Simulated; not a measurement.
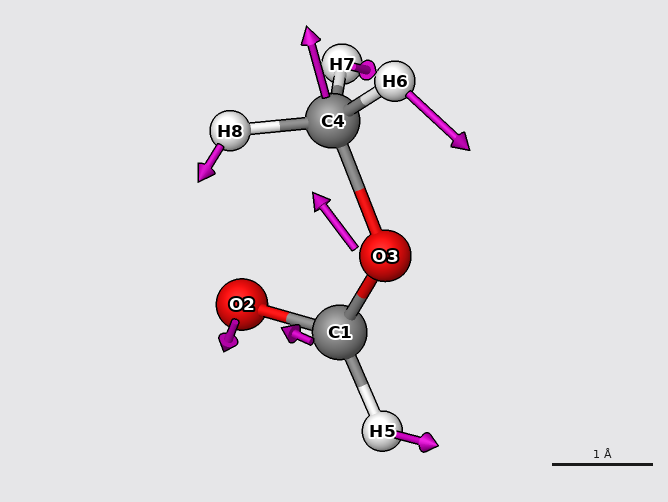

Arrows show the forces on the atoms, 10 Å of arrow for 1 eV/Å; forces under a tenth of the largest aren't drawn. Charge +1, doublet. Level of theory: UHF/def2-SVP.

Question: On which atom is the force largest, and how large is it?

Answer: On H6: 0.09 eV/Å.

List the force components in the frame of the picture (x right, y up, z towards the viewer), in eV/Å.

```json
{"atom": "C1", "Fx": "−0.03", "Fy": "0.01", "Fz": "−0.02"}
{"atom": "O2", "Fx": "−0.01", "Fy": "−0.03", "Fz": "−0.03"}
{"atom": "O3", "Fx": "−0.04", "Fy": "0.06", "Fz": "−0.01"}
{"atom": "C4", "Fx": "−0.02", "Fy": "0.07", "Fz": "0.02"}
{"atom": "H5", "Fx": "0.04", "Fy": "−0.01", "Fz": "0.04"}
{"atom": "H6", "Fx": "0.06", "Fy": "−0.06", "Fz": "0.03"}
{"atom": "H7", "Fx": "0.03", "Fy": "−0.01", "Fz": "−0.04"}
{"atom": "H8", "Fx": "−0.02", "Fy": "−0.04", "Fz": "0.02"}
```
